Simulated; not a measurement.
# Σ3 (111) boundary in fcc Ag with Zr (substitutional): structure and resistance

Aim: the relaxed structure and the specific resistance of the Σ3 (111) boundary in fcc Ag with Zr (substitutional).

Main program and level: unnamed code; plane-wave DFT, PBE, PAW files; relaxation of a bicrystal slab with its lowest layers held; PAW set soft_1, in the first sound run; inputs show where later runs differ.

### 1. Set-up

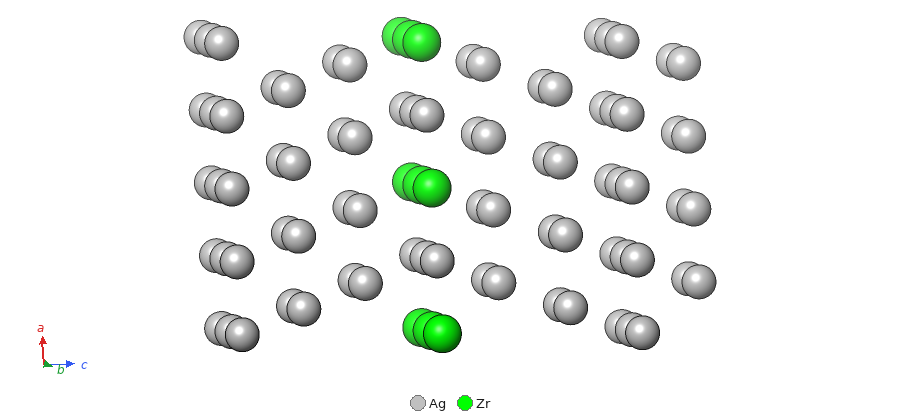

The starting structure, seen from the side, with the c axis across the page (silver light grey, zirconium green). 2×2×1 cells are drawn. Some periodic images of atoms are drawn too.

The cell holds 16 atoms: 15 Ag and 1 Zr. Its edges and angles: a = 5.779 Å, b = 2.889 Å, c = 27.514 Å, α = 90.0°, β = 90.0°, γ = 120.0°. It derives from Ag. built on the (1 1 1) plane; 2 overlapping atoms removed and the grains opened by 0 Å. Vacuum lies along c.

### 2. Relaxing the bicrystal

The boundary is built by mirroring the lower grain in the boundary plane and removing any atoms that overlap; then the Zr is put in at the boundary. A thin bicrystal slab is relaxed first, with the lowest layers held and the upper grain free to shift and open.

Contents of input.yaml:

```yaml
crystal:
  lattice:
    - [5.7787594586, 0.0, 0.0]
    - [-1.4446898646, 2.5022762467, 0.0]
    - [0.0, 0.0, 27.51418069]
  atoms:
    - { symbol: Ag, position: [0.5, 1.0, 0.1817244735] }
    - { symbol: Ag, position: [0.0, 1.0, 0.1817244735] }
    - { symbol: Ag, position: [0.6666666667, 0.6666666666, 0.2674682104] }
    - { symbol: Ag, position: [0.1666666667, 0.6666666666, 0.2674682104] }
    - { symbol: Ag, position: [0.8333333333, 0.3333333333, 0.3532119473] }
    - { symbol: Ag, position: [0.3333333333, 0.3333333333, 0.3532119473] }
    - { symbol: Zr, position: [0.0, 0.0, 0.4389556842] }
    - { symbol: Ag, position: [0.5, 0.0, 0.4389556842] }
    - { symbol: Ag, position: [0.8333333333, 0.3333333333, 0.5246994211] }
    - { symbol: Ag, position: [0.3333333333, 0.3333333333, 0.5246994211] }
    - { symbol: Ag, position: [0.6666666667, 0.6666666666, 0.610443158] }
    - { symbol: Ag, position: [0.1666666667, 0.6666666666, 0.610443158] }
    - { symbol: Ag, position: [0.5, 1.0, 0.6961868949] }
    - { symbol: Ag, position: [0.0, 1.0, 0.6961868949] }
    - { symbol: Ag, position: [0.3333333333, 0.3333333333, 0.7819306318] }
    - { symbol: Ag, position: [0.8333333333, 0.3333333333, 0.7819306318] }
kpoints:
  mp_grid: { grid: [9, 9, 1] }
hamiltonian:
  xc: pbe
  pseudopotentials: { kind: paw, paw: { folder: soft_1 } }
scf:
  occupations: { method: fermi_dirac, width: 0.1 }
relax:
  f_tol: 0.03
  max_steps: 80
  constraints: [{ sites: [0, 1, 2, 3] }]
```

Run with:

```console
dft run input.yaml --threads 4 --pin off --max-ram 15360MiB --backend cpu --events-out ev --progress --plain --runs-dir out
```

Numbers of over 12 decimals in the logs are rounded to 6 here.

Output:

```text
Engine: dft, aarch64-unknown-linux-gnu
Pseudopotentials: kind: paw
Pseudopotential: Ag, paw, valence charge 19, recommended cutoff 420 eV (normal), soft_1/Ag.paw
Pseudopotential: Zr, paw, valence charge 12, recommended cutoff 420 eV (normal), soft_1/Zr.paw
Functional definition: PBE
  parameter kappa = 0.804
  parameter beta = 0.066725
  exchange = pbe_x(kappa = kappa, mu = beta*pi^2/3)
  correlation = pbe_c(beta = beta)
Crystal: 16 atoms, lattice volume = 397.856 Å³
Basis set: ecut = 420 eV, 7795 PW (Γ), exchange–correlation on 80×40×384 points (8 copies of the dense FFT grid, shifted against one another)
Bands: 179, of which v1, the nominal top of the filled ones, is band 149 counted from 1 (148 counted from 0)
Symmetry: 2 space group operations
Space group: Pm (ITA 6), of the structure as read, at distance tolerance 7.4e-5 Å
k-points: 25 of 81 (time reversal used)
Non-local potential: Ag, projectors of the file, l = 0: 3, l = 1: 2, l = 2: 2, l = 3: 1
Non-local potential: Zr, projectors of the file, l = 0: 3, l = 1: 2, l = 2: 2, l = 3: 1
PAW form: soft (Blöchl's): semilocal exchange-correlation on the pseudo side does not see the compensation charge
PAW one-centre angular grid: Ag, 590 points (default); XC on 64 Gauss nodes
PAW one-centre angular grid: Zr, 590 points (default); XC on 64 Gauss nodes
Initial density: superposition of atomic densities (neutral atoms: chi_scale 0, normalization atom)
Initial wavefunctions: pseudopotential atomic-orbital guess
Functional: x = pbe(κ = 0.804, μ = 0.219515), c = pbe(β = 0.066725)
SCF iter   1: F=—  HF=-118048.410410 eV  |F-HF|=—  |Δ(HF+E_count)|=         —  Δρ=7.24e-2  dr2=9.21e1  ethr=3.10e-3  ⟨swp⟩=6.1  Hψ=16136  notcnv=0  defer=200
preconditioner: auto → LDOS  [metal: Δε(μ)=0.002 eV  Ē_g=9.617 eV  σ=0.100 eV  W_gap=0.01  n_scr=116 (ndim 8)  ℏωp=24.6 eV  f_vac=0.296  D(μ)=6.03/eV (n_scr^D=32)  β→1.0]
SCF iter   2: F=—  HF=-118047.927317 eV  |F-HF|=—  |Δ(HF+E_count)|=   4.83e-1  Δρ=8.05e-2  dr2=2.61e1  ethr=3.10e-3  ⟨swp⟩=3.0  Hψ=10055  notcnv=0  defer=392
SCF iter   3: F=—  HF=-118041.343872 eV  |F-HF|=—  |Δ(HF+E_count)|=    6.58e0  Δρ=7.06e-3  dr2=4.37e-1  ethr=3.10e-3  ⟨swp⟩=2.0  Hψ=9226  notcnv=0  defer=385
SCF iter   4: F=—  HF=-118041.319289 eV  |F-HF|=—  |Δ(HF+E_count)|=   2.46e-2  Δρ=4.00e-3  dr2=1.21e-1  ethr=1.47e-4  ⟨swp⟩=2.1  Hψ=7571  notcnv=0  defer=384
SCF iter   5: F=—  HF=-118041.306670 eV  |F-HF|=—  |Δ(HF+E_count)|=   1.26e-2  Δρ=1.66e-3  dr2=1.38e-2  ethr=4.08e-5  ⟨swp⟩=2.1  Hψ=6527  notcnv=0  defer=384
SCF iter   6: F=—  HF=-118041.305409 eV  |F-HF|=—  |Δ(HF+E_count)|=   1.26e-3  Δρ=4.72e-4  dr2=7.62e-4  ethr=4.64e-6  ⟨swp⟩=2.0  Hψ=7632  notcnv=0  defer=384
SCF iter   7: F=—  HF=-118041.305422 eV  |F-HF|=—  |Δ(HF+E_count)|=   1.26e-5  Δρ=1.88e-4  dr2=1.27e-4  ethr=2.56e-7  ⟨swp⟩=2.6  Hψ=7921  notcnv=0  defer=384
SCF iter   8: F=-118041.305434 eV  HF=-118041.305436 eV  |F-HF|=1.66e-6  |Δ(HF+E_count)|=   1.42e-5  Δρ=5.90e-5  dr2=1.13e-5  ethr=7.58e-9  ⟨swp⟩=3.0  Hψ=17216  notcnv=0
SCF 1 converged in 8 iterations: F = -118041.305434 eV  dr2 = 1.13e-5
  greatest PAW one-centre occupation: 1.002 electrons in one spin orbital (limit 2), on the Ag atom at site 7 (counted from 0), in its partial waves of l = 0
relax step   1: F+E_penalty+E_count = -118041.30543407 eV  Δ(F+E_penalty+E_count) = +0.000e0 eV  max|allowed force component| = 4.744e-1 eV/Å  Δτ_max = 0.0000 Å  (8 SCF iters, dr2 threshold 2.25e-5 eV, accepted)
Initial density: handed on by an earlier stage of this run
Initial wavefunctions: those handed on with the density
iter 1 solved again at ethr=1.11e-4 eV; its pass at ethr=3.10e-3 eV (dr2=3.31e-1 eV) is discarded
SCF iter   1: F=—  HF=-118041.495469 eV  |F-HF|=—  |Δ(HF+E_count)|=         —  Δρ=7.43e-3  dr2=3.23e-1  ethr=1.11e-4  ⟨swp⟩=1.9  Hψ=16165  notcnv=0  defer=376
preconditioner: auto → LDOS  [metal: Δε(μ)=0.034 eV  Ē_g=10.171 eV  σ=0.100 eV  W_gap=0.08  n_scr=116 (ndim 8)  ℏωp=24.6 eV  f_vac=0.289  D(μ)=5.42/eV (n_scr^D=30)  β→1.0]
SCF iter   2: F=—  HF=-118041.464821 eV  |F-HF|=—  |Δ(HF+E_count)|=   3.06e-2  Δρ=5.69e-3  dr2=3.06e-1  ethr=1.09e-4  ⟨swp⟩=2.0  Hψ=7666  notcnv=0  defer=376
SCF iter   3: F=—  HF=-118041.416372 eV  |F-HF|=—  |Δ(HF+E_count)|=   4.84e-2  Δρ=1.01e-3  dr2=1.65e-2  ethr=1.03e-4  ⟨swp⟩=2.0  Hψ=6513  notcnv=0  defer=376
SCF iter   4: F=—  HF=-118041.416835 eV  |F-HF|=—  |Δ(HF+E_count)|=   4.63e-4  Δρ=1.29e-3  dr2=6.72e-3  ethr=5.54e-6  ⟨swp⟩=2.8  Hψ=7598  notcnv=0  defer=376
SCF iter   5: F=—  HF=-118041.415255 eV  |F-HF|=—  |Δ(HF+E_count)|=   1.58e-3  Δρ=1.24e-4  dr2=9.15e-5  ethr=2.26e-6  ⟨swp⟩=2.0  Hψ=7242  notcnv=0  defer=382
SCF iter   6: F=-118041.415237 eV  HF=-118041.415241 eV  |F-HF|=4.16e-6  |Δ(HF+E_count)|=   1.46e-5  Δρ=4.48e-5  dr2=8.16e-6  ethr=4.74e-9  ⟨swp⟩=5.0  Hψ=16310  notcnv=0
SCF 2 converged in 6 iterations: F = -118041.415237 eV  dr2 = 8.16e-6
relax step   2: F+E_penalty+E_count = -118041.41523657 eV  Δ(F+E_penalty+E_count) = -1.098e-1 eV  max|allowed force component| = 4.481e-1 eV/Å  Δτ_max = 0.1942 Å  (6 SCF iters, dr2 threshold 1.41e-5 eV, accepted)
SCF iter   1: F=—  HF=-118041.603728 eV  |F-HF|=—  |Δ(HF+E_count)|=         —  Δρ=7.54e-3  dr2=2.63e-1  ethr=1.23e-3  ⟨swp⟩=6.0  Hψ=11056  notcnv=0  defer=386
preconditioner: auto → LDOS  [metal: Δε(μ)=0.010 eV  Ē_g=10.097 eV  σ=0.100 eV  W_gap=0.02  n_scr=116 (ndim 8)  ℏωp=24.6 eV  f_vac=0.282  D(μ)=5.62/eV (n_scr^D=30)  β→1.0]
SCF iter   2: F=—  HF=-118041.584137 eV  |F-HF|=—  |Δ(HF+E_count)|=   1.96e-2  Δρ=6.38e-3  dr2=2.75e-1  ethr=8.85e-5  ⟨swp⟩=2.8  Hψ=8998  notcnv=0  defer=379
SCF iter   3: F=—  HF=-118041.521043 eV  |F-HF|=—  |Δ(HF+E_count)|=   6.31e-2  Δρ=1.48e-3  dr2=9.91e-3  ethr=8.85e-5  ⟨swp⟩=2.0  Hψ=6742  notcnv=0  defer=379
SCF iter   4: F=—  HF=-118041.519974 eV  |F-HF|=—  |Δ(HF+E_count)|=   1.07e-3  Δρ=1.03e-3  dr2=4.13e-3  ethr=3.34e-6  ⟨swp⟩=3.0  Hψ=9313  notcnv=0  defer=379
SCF iter   5: F=—  HF=-118041.519001 eV  |F-HF|=—  |Δ(HF+E_count)|=   9.73e-4  Δρ=3.87e-4  dr2=6.69e-4  ethr=1.39e-6  ⟨swp⟩=2.2  Hψ=6403  notcnv=0  defer=379
SCF iter   6: F=—  HF=-118041.518830 eV  |F-HF|=—  |Δ(HF+E_count)|=   1.71e-4  Δρ=1.08e-4  dr2=4.33e-5  ethr=2.25e-7  ⟨swp⟩=2.1  Hψ=6429  notcnv=0  defer=379
SCF iter   7: F=-118041.518816 eV  HF=-118041.518817 eV  |F-HF|=8.15e-7  |Δ(HF+E_count)|=   1.29e-5  Δρ=1.86e-5  dr2=1.49e-6  ethr=4.22e-9  ⟨swp⟩=5.0  Hψ=15533  notcnv=0
SCF 3 converged in 7 iterations: F = -118041.518816 eV  dr2 = 1.49e-6
relax step   3: F+E_penalty+E_count = -118041.51881638 eV  Δ(F+E_penalty+E_count) = -1.036e-1 eV  max|allowed force component| = 1.847e-1 eV/Å  Δτ_max = 0.1932 Å  (7 SCF iters, dr2 threshold 1.25e-5 eV, accepted)
[...]
relax step   4: F+E_penalty+E_count = -118041.55213637 eV  Δ(F+E_penalty+E_count) = -3.332e-2 eV  max|allowed force component| = 2.401e-2 eV/Å  Δτ_max = 0.1800 Å  (7 SCF iters, dr2 threshold 5.80e-6 eV, accepted)
[...]
relax step   5: F+E_penalty+E_count = -118041.55213686 eV  Δ(F+E_penalty+E_count) = -4.866e-7 eV  max|allowed force component| = 2.403e-2 eV/Å  Δτ_max = 0.0000 Å  (3 SCF iters, accepted)
SCF iter   1: F=—  HF=-118041.564710 eV  |F-HF|=—  |Δ(HF+E_count)|=         —  Δρ=2.56e-3  dr2=3.16e-2  ethr=9.58e-5  ⟨swp⟩=4.4  Hψ=9601  notcnv=0  defer=390
preconditioner: auto → LDOS  [metal: Δε(μ)=0.021 eV  Ē_g=10.038 eV  σ=0.100 eV  W_gap=0.05  n_scr=116 (ndim 8)  ℏωp=24.6 eV  f_vac=0.273  D(μ)=5.69/eV (n_scr^D=32)  β→1.0]
SCF iter   2: F=—  HF=-118041.561710 eV  |F-HF|=—  |Δ(HF+E_count)|=   3.00e-3  Δρ=2.10e-3  dr2=3.77e-2  ethr=1.06e-5  ⟨swp⟩=2.7  Hψ=8687  notcnv=0  defer=387
SCF iter   3: F=—  HF=-118041.554536 eV  |F-HF|=—  |Δ(HF+E_count)|=   7.17e-3  Δρ=3.11e-4  dr2=2.25e-3  ethr=1.06e-5  ⟨swp⟩=2.0  Hψ=6261  notcnv=0  defer=387
SCF iter   4: F=—  HF=-118041.554537 eV  |F-HF|=—  |Δ(HF+E_count)|=   1.20e-7  Δρ=3.11e-4  dr2=4.93e-4  ethr=7.57e-7  ⟨swp⟩=2.0  Hψ=6521  notcnv=0  defer=387
SCF iter   5: F=—  HF=-118041.554415 eV  |F-HF|=—  |Δ(HF+E_count)|=   1.22e-4  Δρ=5.90e-5  dr2=1.33e-5  ethr=1.66e-7  ⟨swp⟩=2.0  Hψ=6627  notcnv=0  defer=387
SCF iter   6: F=—  HF=-118041.554558 eV  |F-HF|=—  |Δ(HF+E_count)|=   1.43e-4  Δρ=1.05e-5  dr2=3.94e-7  ethr=4.46e-9  ⟨swp⟩=3.0  Hψ=7793  notcnv=0  defer=387
SCF iter   7: F=—  HF=-118041.554558 eV  |F-HF|=—  |Δ(HF+E_count)|=   2.26e-7  Δρ=5.33e-6  dr2=1.09e-7  ethr=3.37e-11  ⟨swp⟩=4.7  Hψ=14570  notcnv=0
SCF iter   8: F=-118041.554558 eV  HF=-118041.554558 eV  |F-HF|=1.04e-8  |Δ(HF+E_count)|=   8.21e-8  Δρ=1.73e-6  dr2=1.45e-8  ethr=3.37e-11  ⟨swp⟩=4.1  Hψ=14125  notcnv=0
SCF 6 converged in 8 iterations: F = -118041.554558 eV  dr2 = 1.45e-8
relax step   6: F+E_penalty+E_count = -118041.55455824 eV  Δ(F+E_penalty+E_count) = -2.421e-3 eV  max|allowed force component| = 1.928e-2 eV/Å  Δτ_max = 0.0593 Å  (8 SCF iters, accepted)
SCF converged after 8 iterations
Free energy (F): -118041.554558 eV
Harris-Foulkes:  -118041.554558 eV  (|F-HF|=1.04e-8)
Internal energy: -118041.368755 eV  (E = F + TS)
E sigma→0 (E₀):  -118041.461657 eV
Entropy (-TS):   -0.185803 eV (-11.613 meV/atom)
Fermi energy:    10.642495 eV
--- Per-component energies (eV) ---
  E_band       = -5567.598386
  E_kinetic    = 7331.162307
  E_local      = -235587.738396  (includes V_loc(G=0)·N_el)
  E_nonlocal   = 550.114906
  E_hartree    = 116468.474681
  E_xc         = -2539.274441
  E_vxc        = -3200.712879  (∫ρ·V_xc dr)
  E_paw        = -62295.013081  (= ΣΔE_a)
  E_vpaw       = -7597.390735  (= ΣTr[D̂ρ^β])
  E_aug_tail   = 0.005691  (compensation charges beyond the density's cutoff)
  E_ewald      = 58030.899578
  E_smearing   = -0.185803  (= −TS)
  E_closure    = 0.000000  (closes the sum)
  Σ components = -118041.554558   (vs F -118041.554558, Δ=0.00e0)
--- Forces (eV/Å), atoms counted from 1 ---
  atom   1  Ag     0.00651102     0.00375914    -0.19522038
  atom   2  Ag    -0.00673270    -0.00388712    -0.15576277
  atom   3  Ag    -0.03159106    -0.01823911     0.14657456
  atom   4  Ag     0.02340740     0.01351427     0.20542160
  atom   5  Ag    -0.00113484    -0.00065520     0.00490138
  atom   6  Ag     0.00113530     0.00065547    -0.00083212
  atom   7  Zr     0.00084500     0.00048786    -0.01928262
  atom   8  Ag     0.00259179     0.00149637    -0.00027620
  atom   9  Ag    -0.00061824    -0.00035694     0.00160863
  atom  10  Ag    -0.00245252    -0.00141596     0.00514735
  atom  11  Ag     0.00249140     0.00143841     0.00139237
  atom  12  Ag     0.00092303     0.00053291     0.00209732
  atom  13  Ag     0.00110603     0.00063857     0.00070113
  atom  14  Ag     0.00074789     0.00043180     0.00279238
  atom  15  Ag     0.00140492     0.00081113     0.00004056
  atom  16  Ag     0.00138239     0.00079812     0.00071930
  max |Σ_I F_I| component: 2.25e-5 eV/Å
--- Relaxed structure (6 steps of the walk, 6 accepted, 0 SCFs on fresh bases) ---
  F+E_penalty+E_count = -118041.55455824 eV   max|allowed force component| = 1.928e-2 eV/Å
  atoms:
    - { symbol: Ag, position: [0.5, 1.000000, 0.1817244735] }
    - { symbol: Ag, position: [2.7755575615628914e-17, 1.0, 0.1817244735] }
    - { symbol: Ag, position: [0.666667, 0.666667, 0.2674682104] }
    - { symbol: Ag, position: [0.166667, 0.6666666667, 0.2674682104] }
    - { symbol: Ag, position: [0.830559, 0.330559, 0.355618] }
    - { symbol: Ag, position: [0.329677, 0.329677, 0.356434] }
    - { symbol: Zr, position: [-0.010693, -0.010693, 0.448232] }
    - { symbol: Ag, position: [0.492081, -0.00791914, 0.445921] }
    - { symbol: Ag, position: [0.840815, 0.340815, 0.540540] }
    - { symbol: Ag, position: [0.342640, 0.342640, 0.537566] }
    - { symbol: Ag, position: [0.673776, 0.673776, 0.628396] }
    - { symbol: Ag, position: [0.176951, 0.676951, 0.627239] }
    - { symbol: Ag, position: [0.509621, 1.009621, 0.716088] }
    - { symbol: Ag, position: [0.010519, 1.010519, 0.715343] }
    - { symbol: Ag, position: [0.342995, 0.342995, 0.803727] }
    - { symbol: Ag, position: [0.842657, 0.342657, 0.803473] }
```

The job ended after 5 min (4 threads of Arm Neoverse V1, shared host; peak memory 2.3 GiB; 20 min of CPU time).

The steps of the relaxation:

| step | energy less that of the first step (eV) | largest force component (eV/Å) |
| --- | --- | --- |
| 1 | 0.0000 | 0.4744 |
| 2 | -0.1098 | 0.4481 |
| 3 | -0.2134 | 0.1847 |
| 4 | -0.2467 | 0.0240 |
| 5 | -0.2467 | 0.0240 |
| 6 | -0.2491 | 0.0193 |

Forces are held to the 2 operations that the run works with; a distortion that breaks them can't arise in this run.

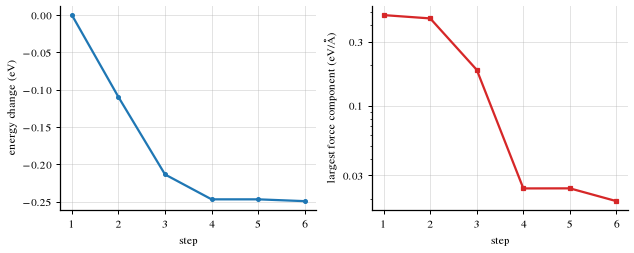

Energy and largest force along the relaxation.

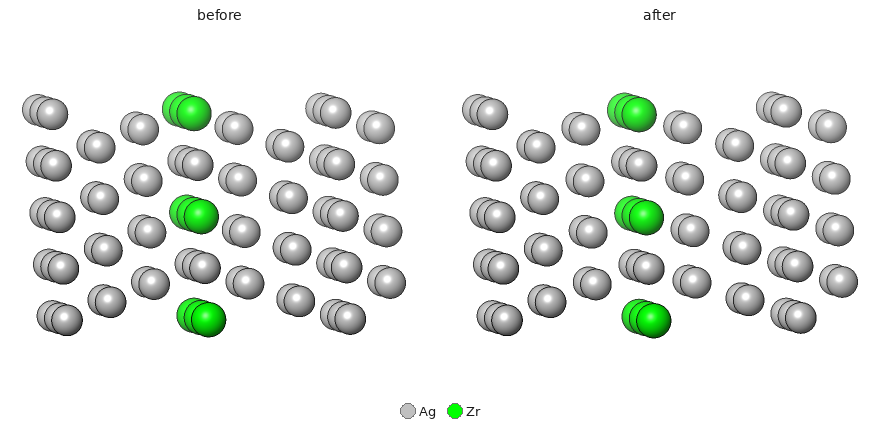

The structure before and after the relaxation, drawn at the same scale.

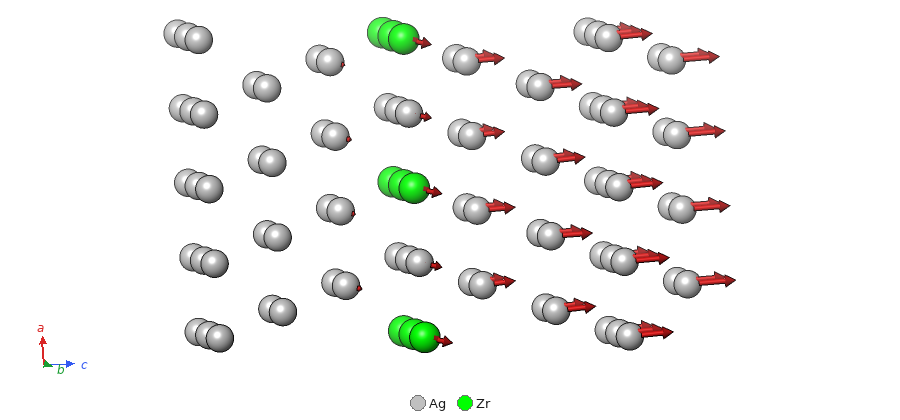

Displacements in the relaxation, exaggerated; the longest in the cell stands for 0.60 Å. 2×2×1 cells are drawn. Some periodic images of atoms are drawn too.

The atoms that moved most (Å):

| atom | dx | dy | dz | length |
| --- | --- | --- | --- | --- |
| Ag15 | 0.042 | 0.024 | 0.600 | 0.602 |
| Ag16 | 0.040 | 0.023 | 0.593 | 0.595 |
| Ag13 | 0.042 | 0.024 | 0.548 | 0.550 |
| Ag14 | 0.046 | 0.026 | 0.527 | 0.530 |
| Ag11 | 0.031 | 0.018 | 0.494 | 0.495 |
| Ag12 | 0.045 | 0.026 | 0.462 | 0.465 |
| Ag9 | 0.032 | 0.019 | 0.436 | 0.437 |
| Ag10 | 0.040 | 0.023 | 0.354 | 0.357 |

The relaxed structure:

```cif
data_structure
_symmetry_space_group_name_H-M 'P 1'
_symmetry_Int_Tables_number 1
_cell_length_a 5.7788
_cell_length_b 2.8894
_cell_length_c 27.5142
_cell_angle_alpha 90.000
_cell_angle_beta 90.000
_cell_angle_gamma 120.000
_cell_volume 397.86
loop_
_atom_site_label
_atom_site_type_symbol
_atom_site_fract_x
_atom_site_fract_y
_atom_site_fract_z
_atom_site_occupancy
Ag1 Ag 0.50000 0.00000 0.18172 1
Ag2 Ag 0.00000 0.00000 0.18172 1
Ag3 Ag 0.66667 0.66667 0.26747 1
Ag4 Ag 0.16667 0.66667 0.26747 1
Ag5 Ag 0.83056 0.33056 0.35562 1
Ag6 Ag 0.32968 0.32968 0.35643 1
Zr7 Zr 0.98931 0.98931 0.44823 1
Ag8 Ag 0.49208 0.99208 0.44592 1
Ag9 Ag 0.84081 0.34081 0.54054 1
Ag10 Ag 0.34264 0.34264 0.53757 1
Ag11 Ag 0.67378 0.67378 0.62840 1
Ag12 Ag 0.17695 0.67695 0.62724 1
Ag13 Ag 0.50962 0.00962 0.71609 1
Ag14 Ag 0.01052 0.01052 0.71534 1
Ag15 Ag 0.34300 0.34300 0.80373 1
Ag16 Ag 0.84266 0.34266 0.80347 1
```

This step gave:

| Item | Value |
| --- | --- |
| free energy | -118041.5546 eV |
| energy at zero smearing | -118041.4617 eV |
| Fermi energy | 10.64 eV |

The largest force component on a free atom ends at 0.019 eV/Å, under the tolerance of 0.03, after 6 steps.

[end of part 1 of 2]

[Logs are printed without paths, hosts, clocks, repeated set-up lines and the standing remarks that a program may print on its own settings, such as how far it seeks lower states.]

[Hosts, paths, dates, database ids (printed as entryN), source tags and the programs' standing remarks are cut or masked in the printed files.]
